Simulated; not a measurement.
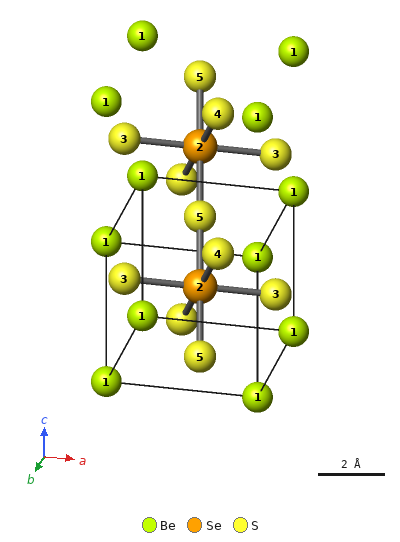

*The structure (ball-and-stick view of the cell of the calculation, repeated 1 × 1 × 2, seen at an oblique angle; atoms are numbered from 1 in the order of the input).*

Single-point calculation, with input and output: BeSeS$_{3}$

System: BeSeS$_{3}$ (5 atoms in the cell).
Method: DFT, PBE, plane waves, PAW.

The structure was made by a generator, so it may or may not be a known phase. Figures and captions count atoms from 1; the log counts them from 0 in places.

Input file:
```yaml
crystal:
  lattice:
    - [4.7404040935, 0.0, 0.0]
    - [0.0, 4.7404040935, 0.0]
    - [0.0, 0.0, 4.7404040935]
  atoms:
    - { symbol: Be, position: [0.0, 0.0, 0.0] }
    - { symbol: Se, position: [0.5, 0.5, 0.5] }
    - { symbol: S, position: [0.0, 0.5, 0.5] }
    - { symbol: S, position: [0.5, 0.0, 0.5] }
    - { symbol: S, position: [0.5, 0.5, 0.0] }
basis:
  ecutwfc: "400 K"
kpoints:
  mp_grid: { grid: [8, 8, 8] }
hamiltonian:
  xc: pbe
scf:
  occupations: { method: gaussian, width: 0.1 }
  max_iter: 50
output:
  forces: true
  eigenvalues: true
  stress: true
```

Launched with:
```bash
dft run input.yaml --threads 1 --pin off --max-ram 2560MiB --backend cpu --events-out ev --progress --plain --runs-dir out
```

What the program printed:
```
Error: inconsistent input (basis.ecutwfc, kpoints): the smallest per-k basis holds n_pw = 0 plane waves (k-point 1, counted from 0 among those solved) but the deck needs at least 19 band(s) per channel, and no run solves more bands than the smallest per-k basis has plane waves; raise basis.ecutwfc until the smallest per-k basis, which caps the automatic band count, holds at least 19 plane waves
```

What the run reported:

```tsv
quantity	value
outcome	refused by the program
space group (tolerance 0.01 Å)	Pm-3m (221)
hardware	1 thread of Intel Xeon (Granite Rapids), 128 GiB of memory available, shared host
```

Diagnosis:

The input was spoiled on purpose: a cutoff in the wrong unit (`basis.ecutwfc`). The program refused the input: “inconsistent input (basis.ecutwfc, kpoints): the smallest per-k basis holds n_pw = 0 plane waves (k-point 1, counted from 0 among those solved) but the deck needs at least 19 band(s) per channel, and no run solves more bands than the smallest per-k basis has plane waves …”

Time and hardware: the run behind this (5 atoms in its input) lasted 0.07 s of wall time on one thread of Intel Xeon 6975P-C (Granite Rapids). The machine was shared, and the program was a development build.
